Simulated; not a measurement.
A series of calculations on BSiH₆F

### Relaxation

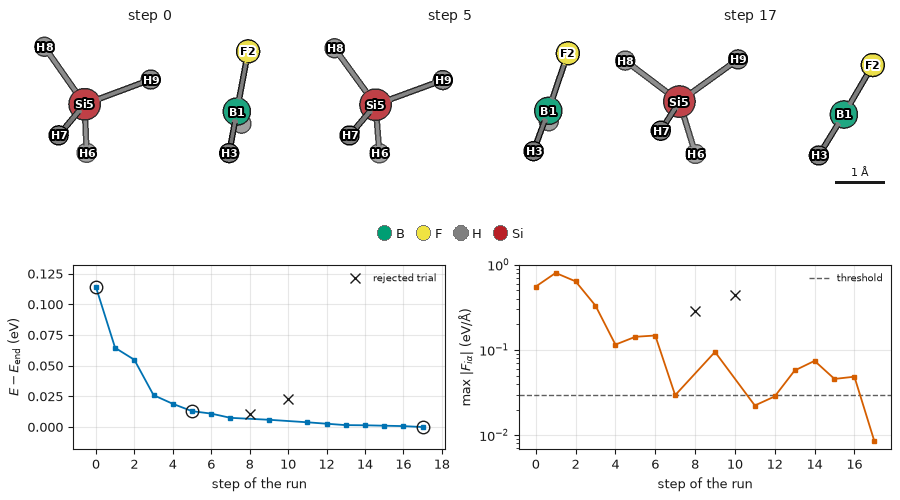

Frames of a relaxation of BSiH$_{6}$F, marked on the history of the run. Style: ball-and-stick. Shown at a tilt.

The run was meant to prepare an end point of a later path (reaction) calculation, from a guessed geometry; whether the relaxed structure still is that end point isn't judged here.

The calculation used an electronic-structure code, RKS PBE0-D4/def2-SVP. Set-up: no spin polarisation; force threshold 0.03 eV/Å; at most 50 steps.

Q: What happens along the run?

A: The F atom moves most after the best rigid fit: 0.61 Å. Largest moves by element: F 0.61 Å, H 0.50 Å, B 0.16 Å, Si 0.12 Å. Near-neighbour distances that change, for instance: H–Si 1.478 → 1.497 Å. After 15 accepted moves (17 points after the start) the energy has fallen by 0.114 eV. Largest force component: 0.55 eV/Å at the start, 0.0085 eV/Å at the end. The line search rejected the trial steps at points 8, 10 of the run, counted from 0. The forces were under the threshold at step 7 (counted from 0), but the run went on from there. From step 0 to 5: the F atom moves most (0.41 Å), energy −0.101 eV. From step 5 to 17: an H atom moves most (0.44 Å), energy −0.013 eV.

### Relaxation

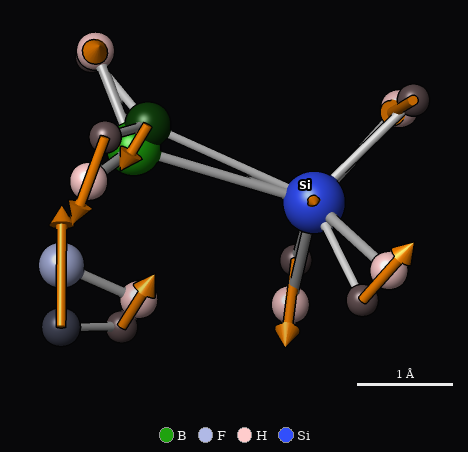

A relaxation of BSiH₆F. The starting structure is drawn faded, the final one solid; orange arrows show the displacements, magnified 2 times. The two geometries are superimposed by the best rigid fit.

Style: ball-and-stick. Shown at a tilt.

The run was meant to prepare an end point of a later path (reaction) calculation, from a guessed geometry; whether the relaxed structure still is that end point isn't judged here.

Computed with an electronic-structure code, RKS PBE0-D4/def2-SVP. Settings: no spin polarisation; force threshold 0.03 eV/Å; at most 50 steps.

Describe the change and its energy.

Answer. Over 15 geometry steps the energy falls by 0.147 eV. Largest force component: 0.68 eV/Å at the start, 0.03 eV/Å at the end. The forces were under the threshold at step 11 (counted from 0), but the run went on from there. The atom that moves furthest after the best rigid fit is the F atom (0.68 Å). By element the largest moves are F 0.68 Å, H 0.57 Å, B 0.30 Å, Si 0.06 Å. Near-neighbour distances that change, for instance: B–F 2.513 → 1.828 Å, B–Si 1.972 → 2.029 Å, F–H 0.928 → 0.954 Å, H–Si 1.516 → 1.542 Å. Among the angles between lasting bonds that change: B–Si–H 108.3° → 101.1°, B–Si–H 112.4° → 118.3°, H–B–Si 122.5° → 118.3°.

### Path

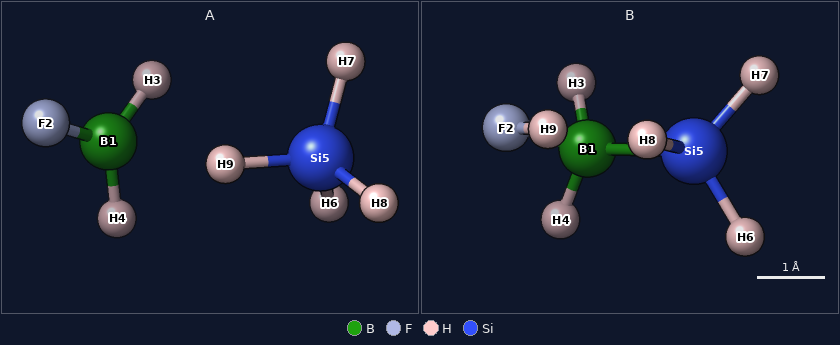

The two relaxed end points of a path for BSiH$_{6}$F, made up at the start of BH₂F and SiH$_{4}$. A ball-and-stick model, seen at a tilt.

The calculation used RKS PBE0-D4/def2-SVP.

Run with 7 movable images; climbing image; force threshold 0.05 eV/Å; iteration limit 60.

Start:
```xyz
9

B    -0.0296    0.5336   -0.0571
F     0.1806    1.4773    0.8389
H     0.9365   -0.0042   -0.5495
H    -1.1721    0.2911   -0.3689
Si    0.1160   -2.6652    1.1147
H    -0.5906   -2.8393   -0.1870
H     1.5802   -2.8819    0.9337
H    -0.4233   -3.6247    2.1219
H    -0.1135   -1.2711    1.6108
```

End:
```xyz
9

B     0.1007   -0.3342   -0.0852
F    -0.2219    0.2833    1.6051
H     1.1417    0.2287   -0.3272
H    -0.8993    0.0461   -0.6483
Si    0.1695   -2.2804    0.4836
H    -0.8740   -3.2118   -0.0482
H     1.4903   -2.9833    0.4626
H    -0.1649   -2.1632    1.9841
H    -0.2579   -0.5695    2.0310
```

> What barrier does the band find between them, and by what path?

The highest point, image 5, lies 189.2 kJ/mol above the start and 46.0 kJ/mol above the end; the end is at +143.2 kJ/mol relative to the start. Breaking: B1–F2 (1.32 → 1.65 at the top → 1.83 Å), Si5–H9 (1.50 → 1.95 at the top → 2.35 Å). Forming: B1–Si5 (3.41 → 2.12 at the top → 2.03 Å), F2–H9 (2.87 → 1.10 at the top → 0.95 Å). The band is converged. At the top, the vibrational analysis gives one imaginary mode (1004i cm⁻¹), as a transition state must have.

Energies of the converged images:

```
image  path (Å)  E (kJ/mol)
    0      0.00         0.0
    1      0.62         0.3
    2      1.23         1.2
    3      1.84         8.7
    4      2.45        58.6
    5      3.06       189.2
    6      3.99       151.8
    7      4.92       145.4
    8      5.85       143.2
```

The geometry at the top of the path:

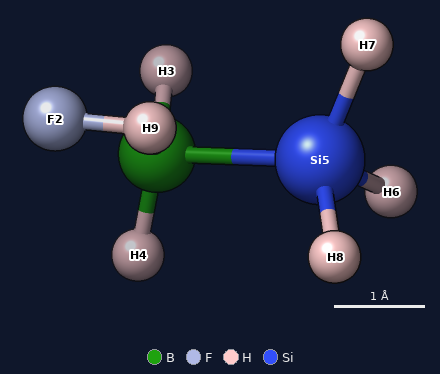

Limits of the set-up: the start holds two separate molecules, 2.5 Å apart at their closest, whose relative position is a soft coordinate.

The run took 5.6 min on 1 thread of Intel(R) Xeon(R) Platinum 8488C (Sapphire Rapids), with other jobs on the host, peak memory 0.18 GiB.
